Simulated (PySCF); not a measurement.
# [GeF3]− (SMILES [F][Ge-]([F])[F]): SVWN5/def2-SVP

What is the vertical ionisation energy of [GeF3]− at SVWN5/def2-SVP? The job is set up through a Python script.

The calculation is run with PySCF 2.14.0.

### Step 1. The system as given

[GeF3]−: 4 atoms, total charge -1, spin state singlet. As SMILES, `[F][Ge-]([F])[F]`. The shape comes from GFN2-xTB, which is rough for such elements, and wasn't checked as a minimum.

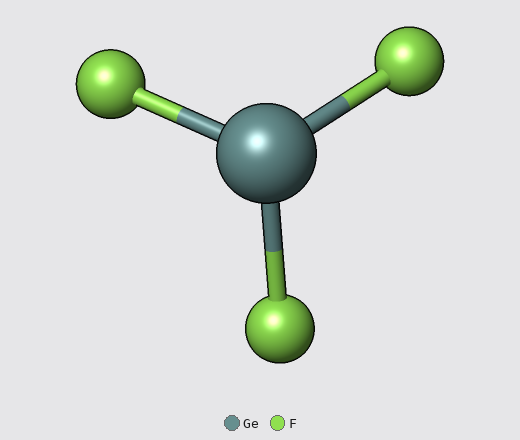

Viewed from a chosen angle; germanium teal, fluorine green.

### Step 2. A single-point energy at SVWN5/def2-SVP

File calc.py:

```python
# [GeF3]-
from pyscf import gto, dft

mol = gto.M(
    atom='Ge -0.007690 0.004630 0.667770; F 1.806220 -0.034700 -0.209550; F -0.868040 1.590930 -0.240550; F -0.930480 -1.560860 -0.217670',
    basis='def2-svp',
    charge=-1,
    max_memory=1860,
    verbose=3,
)

mf = dft.RKS(mol, xc='svwn')
mf.conv_tol = 1e-10
mf.grids.level = 7
mf.kernel()
if not mf.converged:
    mf = mf.newton().run(mf.mo_coeff, mf.mo_occ)

etot = mf.e_tot
print(f'total energy: {etot:.8f} hartree')
```

Started as:

```console
$ OMP_NUM_THREADS=1 python calc.py
```

Output:

```text
converged SCF energy = -2371.13583297101
total energy: -2371.13583297 hartree
```

It took 14 s on 1 thread of Arm Neoverse V1, shared host; peak memory 0.26 GiB.

### Step 3. Doublet neutral GeF3, same level

File job.py:

```python
from pyscf import gto, dft

molecule = gto.M(
    atom=[
    ('Ge', (-0.007690, 0.004630, 0.667770)),
    ('F', (1.806220, -0.034700, -0.209550)),
    ('F', (-0.868040, 1.590930, -0.240550)),
    ('F', (-0.930480, -1.560860, -0.217670)),
],
    basis='def2-svp',
    spin=1,
    max_memory=1860,
    verbose=3,
)

myscf = dft.UKS(molecule, xc='svwn')
myscf.grids.level = 7
myscf.conv_tol = 1e-10
myscf.kernel()
if not myscf.converged:
    myscf = myscf.newton().run(myscf.mo_coeff, myscf.mo_occ)

energy = myscf.e_tot
print('Final energy', energy)
```

Started as:

```console
$ OMP_NUM_THREADS=1 python job.py
```

Output:

```text
converged SCF energy = -2370.98046046906  <S^2> = 0.75184244  2S+1 = 2.0018416
Final energy -2370.9804604690553
```

It took 26 s on 1 thread of Arm Neoverse V1, shared host; peak memory 0.25 GiB.

### Step 4. What came out

Level: SVWN5/def2-SVP.

| quantity | value |
| --- | --- |
| singlet [GeF3]−: total energy | -2371.13583 Eh |
| singlet [GeF3]−: HOMO energy | -0.65 eV |
| singlet [GeF3]−: LUMO energy | 4.49 eV |
| singlet [GeF3]−: HOMO–LUMO gap (to an unbound level, set by the basis) | 5.14 eV |
| doublet neutral GeF3: total energy | -2370.98046 Eh |
| doublet neutral GeF3: dipole moment | 3.16 D |
| doublet neutral GeF3: HOMO energy (highest over α and β) | -8.58 eV |
| doublet neutral GeF3: LUMO energy (lowest over α and β) | -7.83 eV |
| doublet neutral GeF3: ⟨S²⟩ | 0.752 |
| vertical detachment energy (to the doublet neutral) | 4.228 eV |

In words: Removing an electron at fixed nuclei costs 4.23 eV (408 kJ/mol). −ε(HOMO) before ionisation, 0.65 eV, is 3.58 eV below this ionisation energy. Mulliken charges (singlet [GeF3]−) run from -0.47 on F4 to +0.41 on Ge1. Mulliken charges (doublet neutral GeF3) run from -0.29 on F2 to +0.88 on Ge1.
